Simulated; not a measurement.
## Single-point calculation of SiHO₄

- system: SiHO₄ (slab, 12 atoms in the cell)
- method: DFT with a composed functional (0.27 rPW86 + 0.73 Slater exchange, PBE correlation), PAW plane waves, no spin polarisation

The structure is a generated slab.

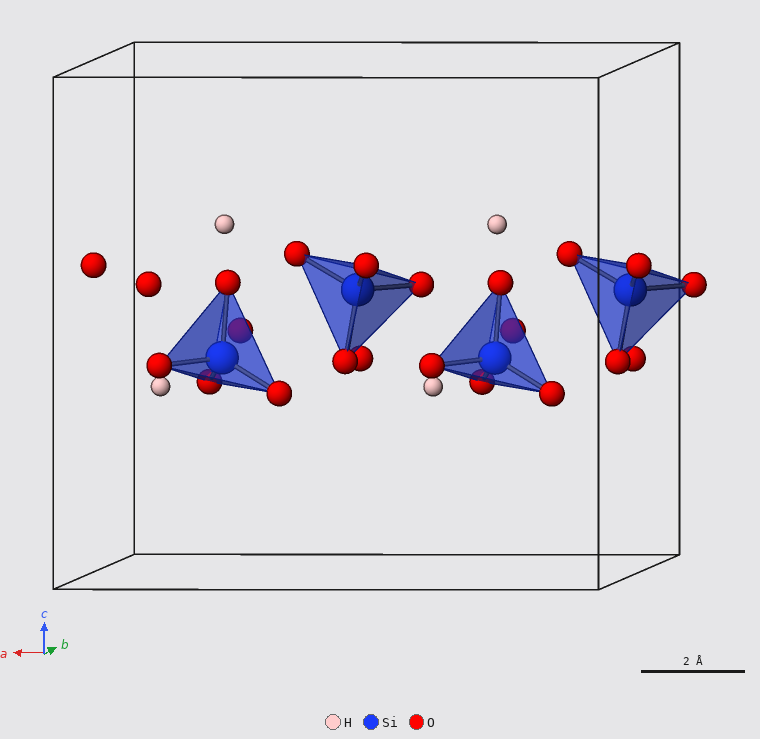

The structure as given in the input (polyhedral view of the 2 × 1 repeat of the cell, with the vacuum cut short, seen slightly off an axis; polyhedra are completed across the faces of the cell).

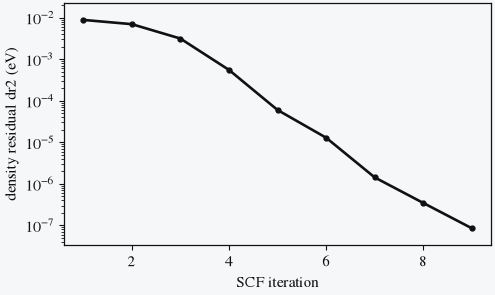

Convergence of the self-consistent field: density residual dr2 against the SCF iteration. The residual falls at every step.

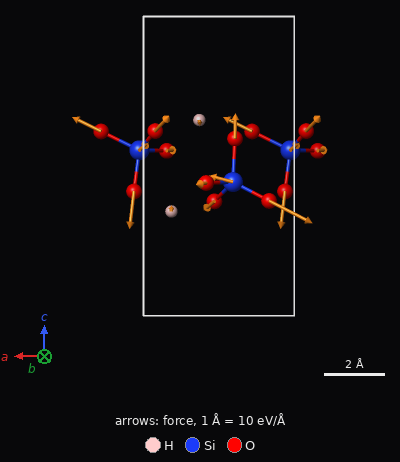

Forces on the atoms as orange arrows (ball-and-stick view of the cell of the calculation, with the vacuum cut short, along the b axis). The largest act on O5 (16.68 eV/Å); O8 (13.01 eV/Å); O11 (11.35 eV/Å); O9 (11.06 eV/Å), among others. Atoms are counted from 1 in the order of the input and aren't labelled in the picture. The geometry is not a stationary point of this energy.

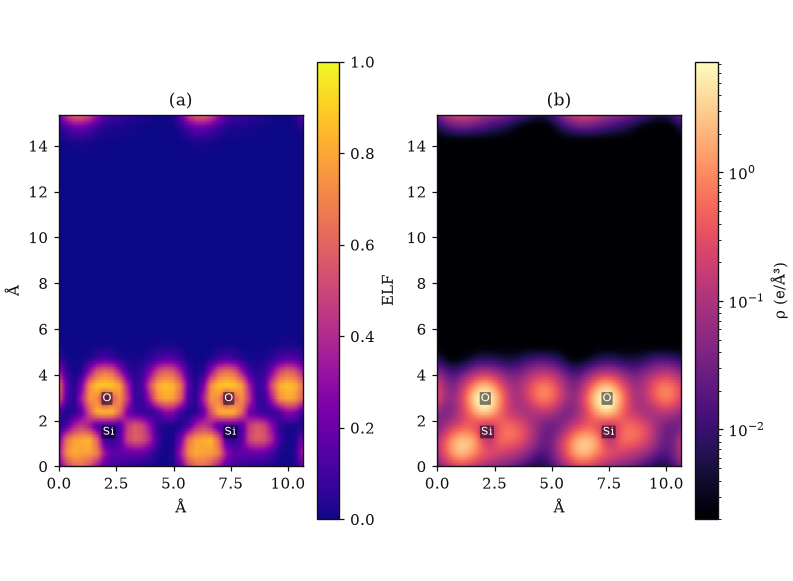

(a) electron localisation function; (b) valence pseudo-density on the plane of lattice vectors 1 and 3 of the input at fractional height 0.089 along vector 2, 2 × 1 cells, interpolated from points about 0.3 Å apart. The plane passes within 0.2 Å of Si and O sites. The density dies away to nearly zero in parts of this plane. The fields are smooth PAW fields, not the true ones close to the nuclei.

These pictures come from the run below.

Input:
```yaml
crystal:
  lattice:
    - [5.316959, 0.0, 0.0]
    - [-1.552261, -5.100649, 0.0]
    - [0.0, 0.0, 15.357423]
  atoms:
    - { symbol: H, position: [0.814695, 0.700544, 0.033242] }
    - { symbol: H, position: [0.629926, 0.868299, 0.233719] }
    - { symbol: Si, position: [0.027223, 0.484307, 0.167308] }
    - { symbol: Si, position: [0.407073, 0.089164, 0.097696] }
    - { symbol: O, position: [0.167859, 0.990429, 0.056305] }
    - { symbol: O, position: [0.845489, 0.657433, 0.166188] }
    - { symbol: O, position: [0.529982, 0.347831, 0.055298] }
    - { symbol: O, position: [0.062461, 0.44848, 0.077021] }
    - { symbol: O, position: [0.28037, 0.5864, 0.208634] }
    - { symbol: O, position: [0.393512, 0.114488, 0.192842] }
    - { symbol: O, position: [0.921753, 0.234787, 0.209555] }
    - { symbol: O, position: [0.584971, 0.912857, 0.095585] }
kpoints:
  mp_grid: { grid: [4, 4, 1], shift: [0.5, 0.0, 0.0] }
magnetization:
  spin_polarized: false
scf:
  occupations: { method: gaussian, width: 0.0125 }
  lower_state_search: "off"
  max_iter: 200
hamiltonian:
  pseudopotentials: { kind: paw }
  xc: { exchange: { rpw86: 0.27, slater: 0.73 }, correlation: pbe }
basis:
  ecutwfc: 420
  fft_grid_basis: typed
output:
  forces: true
  stress: true
  eigenvalues: true
  bader: true
  populations: true
  elf: true
  write_potential: true
  volumetric_format: npy
  dos:
    e_range: [-12, 8]
    de: 0.05
    projected: { site_lists: { H: [H], O: [O], Si: [Si] } }
    method: { smearing: { sigma: 0.1, scheme: gaussian } }
checkpoint:
  read: saved_state
```

Output:
```
Engine: dft, aarch64-unknown-linux-gnu
Pseudopotentials: kind: paw
Pseudopotential: H, paw, valence charge 1, recommended cutoff 420 eV (normal), H.paw
Pseudopotential: Si, paw, valence charge 4, recommended cutoff 420 eV (normal), Si.paw
Pseudopotential: O, paw, valence charge 6, recommended cutoff 420 eV (normal), O.paw
Functional definition: unnamed
  exchange = 0.73*slater_x + 0.27*rpw86_x
  correlation = pbe_c
Crystal: 12 atoms, lattice volume = 416.492 Å³
Basis set: ecut = 420 eV, 8119 PW (Γ), exchange–correlation on 72×72×216 points (8 copies of the dense FFT grid, shifted against one another)
Bands: 41, of which v1, the nominal top of the filled ones, is band 29 counted from 1 (28 counted from 0)
Symmetry: 1 space group operations
Space group: P1 (ITA 1), of the structure as read, at distance tolerance 7.5e-5 Å
k-points: 8 of 16 (time reversal used)
Non-local potential: H, projectors of the file, l = 0: 2, l = 1: 1
Non-local potential: Si, projectors of the file, l = 0: 2, l = 1: 2, l = 2: 2
Non-local potential: O, projectors of the file, l = 0: 2, l = 1: 2, l = 2: 1
PAW form: soft (Blöchl's): semilocal exchange-correlation on the pseudo side does not see the compensation charge
PAW frozen core: Si, regenerated for the run's functional, and the local potential with it (the file was generated under x = pbe(κ = 0.804, μ = 0.2195149727645171), c = pbe(β = 0.06672455060314922))
PAW frozen core: O, regenerated for the run's functional, and the local potential with it (the file was generated under x = pbe(κ = 0.804, μ = 0.2195149727645171), c = pbe(β = 0.06672455060314922))
PAW one-centre angular grid: H, 110 points (default); XC on 64 Gauss nodes
PAW one-centre angular grid: Si, 110 points (default); XC on 64 Gauss nodes
PAW one-centre angular grid: O, 110 points (default); XC on 64 Gauss nodes
Initial density: read from a saved state, or passed on in memory by an earlier SCF of this step, an earlier step, the calling program or the single point that the run made first
Initial wavefunctions: pseudopotential atomic-orbital guess
Functional: x = 0.73 slater + 0.27 rpw86, c = pbe(β = 0.06672455060314922)
iter 1 solved again at ethr=1.59e-5 eV; its pass at ethr=3.10e-3 eV (dr2=9.22e-3 eV) is discarded
SCF iter   1: F=—  HF=-5657.085142 eV  |F-HF|=—  |Δ(HF+E_count)|=         —  Δρ=2.52e-3  dr2=8.82e-3  ethr=1.59e-5  ⟨swp⟩=5.9  Hψ=2415  notcnv=0
preconditioner: auto → LDOS  [insulator: Δε(μ)=0.025 eV  Ē_g=12.423 eV  σ=0.013 eV  W_gap=0.84  n_scr=50 (ndim 8)  ℏωp=13.9 eV  f_vac=0.666  D(μ)=9.81/eV (n_scr^D=66)  ε∞_Penn≈2.2  β→1.0]
SCF iter   2: F=—  HF=-5657.147356 eV  |F-HF|=—  |Δ(HF+E_count)|=   6.22e-2  Δρ=1.37e-3  dr2=6.97e-3  ethr=1.52e-5  ⟨swp⟩=6.2  Hψ=707  notcnv=0  defer=14
SCF iter   3: F=—  HF=-5657.146879 eV  |F-HF|=—  |Δ(HF+E_count)|=   4.77e-4  Δρ=8.47e-4  dr2=3.14e-3  ethr=1.20e-5  ⟨swp⟩=2.0  Hψ=384  notcnv=0  defer=35
SCF iter   4: F=—  HF=-5657.147277 eV  |F-HF|=—  |Δ(HF+E_count)|=   3.98e-4  Δρ=3.63e-4  dr2=5.53e-4  ethr=5.41e-6  ⟨swp⟩=1.6  Hψ=319  notcnv=0  defer=42
SCF iter   5: F=—  HF=-5657.147533 eV  |F-HF|=—  |Δ(HF+E_count)|=   2.56e-4  Δρ=1.02e-4  dr2=6.00e-5  ethr=9.53e-7  ⟨swp⟩=2.0  Hψ=320  notcnv=0  defer=42
SCF iter   6: F=—  HF=-5657.148110 eV  |F-HF|=—  |Δ(HF+E_count)|=   5.77e-4  Δρ=5.13e-5  dr2=1.29e-5  ethr=1.03e-7  ⟨swp⟩=1.2  Hψ=300  notcnv=0  defer=42
SCF iter   7: F=—  HF=-5657.148115 eV  |F-HF|=—  |Δ(HF+E_count)|=   5.08e-6  Δρ=1.75e-5  dr2=1.43e-6  ethr=2.22e-8  ⟨swp⟩=1.1  Hψ=301  notcnv=0  defer=49
SCF iter   8: F=—  HF=-5657.148117 eV  |F-HF|=—  |Δ(HF+E_count)|=   1.66e-6  Δρ=9.61e-6  dr2=3.47e-7  ethr=2.47e-9  ⟨swp⟩=1.1  Hψ=284  notcnv=0  defer=49
SCF iter   9: F=-5657.148118 eV  HF=-5657.148118 eV  |F-HF|=5.42e-7  |Δ(HF+E_count)|=   6.08e-7  Δρ=4.26e-6  dr2=8.53e-8  ethr=1.72e-10  ⟨swp⟩=21.4  Hψ=2702  notcnv=0
SCF 1 converged in 9 iterations: F = -5657.148118 eV  dr2 = 8.53e-8
  greatest PAW one-centre occupation: 0.890 electrons in one spin orbital (limit 2), on the O atom at site 7 (counted from 0), in its partial waves of l = 0
WARN: The output density's exchange-correlation potential varies sharply where the density is thin. Do not read a vacuum level from v_tot or v_xc, or from such a field of the output density. On a cell that repeats whose density bears no net charge and no dipole along the vacuum's axis use v_es (v_loc + v_h of the components); under efield.dipole_correction with no amplitude use v_es + v_field, which holds any external_charges[].barrier, or the levels of the report's work_function block, which leave it out; under a non-zero efield.amplitude the vacuum is tilted and has no level; on a cell that repeats and bears such a dipole with no correction it is tilted too, and efield.dipole_correction with no amplitude gives each side of its ramp a level where efield: is served; in a cell that repeats whose density bears a net charge (total_charge, or a fill off its count) it is curved and has none; of a slab under crystal.periodic whose density bears no net charge use v_es, which has a level on each side, short of where the two are joined; of another it falls or rises all the way out and has none; of a slab beside external_charges read slab_vacuum_level instead, which it has where they leave it neutral. The grid or the basis barely resolves most such structure, and the values can differ between equally converged runs; as a rule a tighter scf.convergence.dr2_threshold does not remove it. Where the density itself ripples (under the LDA too) a higher basis.ecutwfc lessens it. The files hold the spikes' plane waves up to the density's cutoff. Files: v_tot_of_output_density and the like, and their columns of v_z.tsv (output.write_potential); v_xc_of_output_density and the like, and their columns of v_comp_z.tsv (output.write_potential_components). Measured: with its Gaussian average of σ = 0.25 Å subtracted twice, the exchange-correlation potential is over 0.1 eV at 323 of the grid points where the equally averaged density (valence and model cores) is under 1e-3 e/Å³, and 0.894 eV at the most among them, at an averaged density of 5.1e-7 e/Å³. The input density's (outcome.potential() and, of a run that writes arrays, v_tot and v_xc) is over 0.1 eV, so measured, at 231 points of its own thin density, 0.288 eV at the most. See output.write_potential in the manual, Limitations
SCF converged after 9 iterations
Free energy (F): -5657.148118 eV
Harris-Foulkes:  -5657.148118 eV  (|F-HF|=5.42e-7)
Internal energy: -5657.147131 eV  (E = F + TS)
E sigma→0 (E₀):  -5657.147625 eV
Entropy (-TS):   -0.000987 eV (-0.082 meV/atom)
Fermi energy:    -4.943992 eV
--- Per-component energies (eV) ---
  E_band       = -665.338592
  E_kinetic    = 1510.518660
  E_local      = -20171.950329  (includes V_loc(G=0)·N_el)
  E_nonlocal   = 466.937913
  E_hartree    = 9332.580379
  E_xc         = -686.647750
  E_vxc        = -841.767584  (∫ρ·V_xc dr)
  E_paw        = -2157.041886  (= ΣΔE_a)
  E_vpaw       = -294.253401  (= ΣTr[D̂ρ^β])
  E_aug_tail   = 0.018582  (compensation charges beyond the density's cutoff)
  E_ewald      = 6047.747664
  E_core_change = 0.689636  (= ΣΔE_core)
  E_smearing   = -0.000987  (= −TS)
  E_closure    = 0.000000  (closes the sum)
  Σ components = -5657.148118   (vs F -5657.148118, Δ=0.00e0)
--- Forces (eV/Å), atoms counted from 1 ---
  atom   1  H     -0.03931519    -0.01054683     2.03279607
  atom   2  H     -0.21445825     0.15565862    -1.90228097
  atom   3  Si    -4.47543353    -3.71648273     2.79465078
  atom   4  Si     7.71002767    -2.48545143     2.10776856
  atom   5  O    -13.34931782     6.54686571    -7.56804456
  atom   6  O     -4.56757978    -3.31550774     0.40124741
  atom   7  O      1.77798612    -6.73954364    -3.08707761
  atom   8  O      2.01065671     1.48049145   -12.77163269
  atom   9  O      8.80641021    -4.63556733     4.83521276
  atom  10  O     -0.32516160    -0.52121588     8.64108327
  atom  11  O     -1.92671490     9.92339616     5.15162504
  atom  12  O      4.59303268     3.31794983    -0.63524901
  max |Σ_I F_I| component: 1.32e-4 eV/Å
--- Stress (GPa, compression-positive) ---
       10.051788      -1.801035       2.985985
       -1.801030       8.061923       0.350552
        2.985988       0.350539      14.630845
  P = ⅓ Tr σ = 10.9149 GPa (109.149 kbar)
--- Band table (eV; the first three rows and the last of 8) ---
  k-point 0: bands = ["-24.4472", "-23.7482", "-22.2679", "-21.8847", "-21.6989", "-21.6273", "-21.5136", "-21.3756", "-10.5927", "-9.8668", "-9.5381", "-8.9664", "-8.7002", "-8.2932", "-8.1545", "-7.9722", "-7.8751", "-7.7055", "-7.0881", "-6.9291", "-6.7056", "-6.4255", "-6.1722", "-6.1166", "-5.7977", "-5.5755", "-5.2892", "-5.2050", "-5.0712", "-4.6584", "-4.6463", "-4.3832", "-2.9270", "-2.4739", "2.6727", "2.9691", "3.8575", "5.2795", "5.4127", "6.4115", "6.5841"]
  k-point 1: bands = ["-24.3258", "-23.8760", "-22.2076", "-22.0657", "-21.6682", "-21.5882", "-21.5044", "-21.3545", "-10.2556", "-9.6101", "-9.3868", "-8.8897", "-8.7935", "-8.6363", "-8.3976", "-7.9896", "-7.7516", "-7.6404", "-7.2135", "-7.1558", "-6.8629", "-6.4103", "-6.3544", "-6.0628", "-5.8404", "-5.4709", "-5.2842", "-5.1466", "-4.9818", "-4.8117", "-4.7007", "-4.5729", "-2.5846", "-2.3469", "3.1201", "3.3669", "4.2987", "5.2379", "5.4174", "5.7278", "6.0527"]
  k-point 2: bands = ["-24.2019", "-23.9956", "-22.2194", "-22.0413", "-21.7049", "-21.5876", "-21.5133", "-21.3546", "-9.9768", "-9.4926", "-9.3828", "-9.0882", "-8.7835", "-8.5440", "-8.3321", "-8.1295", "-7.7943", "-7.4653", "-7.2984", "-7.1151", "-6.8814", "-6.5860", "-6.3080", "-6.0276", "-5.8580", "-5.7804", "-5.2220", "-5.1257", "-4.9601", "-4.8390", "-4.7374", "-4.6728", "-2.4875", "-2.3728", "3.7537", "3.9627", "4.2755", "4.3717", "5.0129", "5.4321", "6.1346"]
  k-point 7: bands = ["-24.2852", "-23.8794", "-22.2881", "-21.9117", "-21.7632", "-21.6190", "-21.5577", "-21.3255", "-10.2844", "-9.6270", "-9.1736", "-8.9704", "-8.6742", "-8.5231", "-8.1663", "-8.0510", "-7.8700", "-7.5676", "-7.3792", "-6.9341", "-6.6604", "-6.3998", "-6.2901", "-6.1985", "-5.8805", "-5.7323", "-5.3933", "-5.1434", "-5.0816", "-4.8601", "-4.7829", "-4.5290", "-2.7270", "-2.5062", "3.3617", "3.6078", "4.4767", "5.3940", "5.5469", "5.8072", "6.1339"]
--- Löwdin populations: 12 sites ---
  site symbol       q [e]
     0      H      0.5074
     1      H      0.5153
     2     Si      2.2478
     3     Si      2.2499
     4      O      6.5274
     5      O      6.4709
     6      O      6.4581
     7      O      6.4674
     8      O      6.4778
     9      O      6.4526
    10      O      6.4796
    11      O      6.4509
  spilling = 0.011978 (of n_electrons = 58.000000)
--- Bader charges: 12 sites ---
  site symbol  charge [e]  shift [e]
     0      H      0.6102     0.0000
     1      H      0.6011     0.0000
     2     Si      3.2951     0.0117
     3     Si      3.2923     0.0116
     4      O     -1.0756     0.0031
     5      O     -0.9807     0.0029
     6      O     -0.9481     0.0030
     7      O     -0.9546     0.0028
     8      O     -0.9888     0.0029
     9      O     -0.9321     0.0027
    10      O     -0.9823     0.0031
    11      O     -0.9366     0.0028
  estimated error of the sums over rays = 5.6e-4 e
```

Results in brief:

| quantity | value |
| --- | --- |
| outcome | converged |
| electrons treated | 58 |
| free energy | −5657.1481 eV |
| Fermi energy | −4.944 eV |
| largest force (length of the vector) | 16.684 eV/Å |
| hardware | 1 thread of an Arm (aarch64) CPU, shared host |
| wall time | 2.3 min |
| peak memory | 0.49 GiB |

Notes:

The program warns: the exchange-correlation potential is rough where the density is thin.
